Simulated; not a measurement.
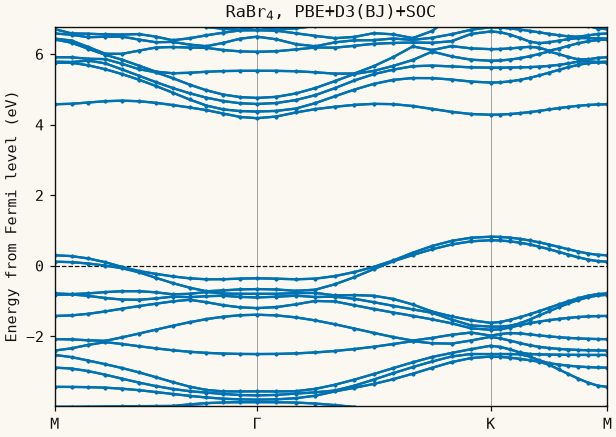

Band structure. Energies are counted from the Fermi level.

This input was run:

```
crystal:
  lattice:
    - [5.093172549, 0.0, 0.0]
    - [-2.5465862745, 4.4108168133, 0.0]
    - [0.0, 0.0, 23.4767358114]
  atoms:
    - { symbol: Br, position: [0.3333333333, 0.6666666667, 0.416650056] }
    - { symbol: Br, position: [0.6666666667, 0.3333333333, 0.4167152789] }
    - { symbol: Ra, position: [0.0, 0.0, 0.4999999438] }
    - { symbol: Br, position: [0.3333333333, 0.6666666667, 0.5832821087] }
    - { symbol: Br, position: [0.6666666667, 0.3333333333, 0.5833526127] }
basis:
  ecutwfc: 600
  ecutrho_ratio: 5
kpoints:
  mp_grid: { grid: [6, 6, 1] }
  band_path:
    path:
      - [0.5, 0, 0]
      - [0, 0, 0]
      - [0.3333333333333, 0.3333333333333, 0]
      - [0.5, 0, 0]
    npoints: 12
hamiltonian:
  xc: pbe
  dispersion: d3bj
scf:
  occupations: { method: gaussian, width: 0.05 }
  n_extra_bands: 32
output:
  forces: true
  eigenvalues: true
  populations: true
  fatbands: true
  write_density: true
  write_potential: true
  elf: true
  volumetric_format: npy
magnetization:
  noncollinear: true
  spin_orbit: true
efield:
  axis: 3
  dipole_correction: true
  ramp_width: 0.04
```

Run as:
```bash
dft run input.yaml --threads 2 --pin off --max-ram 4096MiB --backend cpu --events-out ev --progress --plain --runs-dir out
```

### Metal, semiconductor or insulator?

A metal: 4 spinor bands cross the Fermi level along this path (the two partners of a degenerate pair count as two).

### By band count a gap could open at this filling. What closes it?

The last band that the electron count would fill rises to 0.72 eV above the Fermi level at K, leaving holes there, and the next band dips to 0.39 eV below it between M and Γ, holding electrons: an overlap of 1.11 eV.

### Which levels at Γ lie nearest to the Fermi level?

At Γ the nearest levels lie 0.36 eV below and 4.18 eV above the Fermi level.

The PBE+D3(BJ) single point with spin-orbit coupling behind this (5 atoms in its input) needed 11 min of wall time on 2 threads of Arm Neoverse V2, with a peak memory of 3.9 GiB. The host was shared, so the time is rough. The program was a development build.
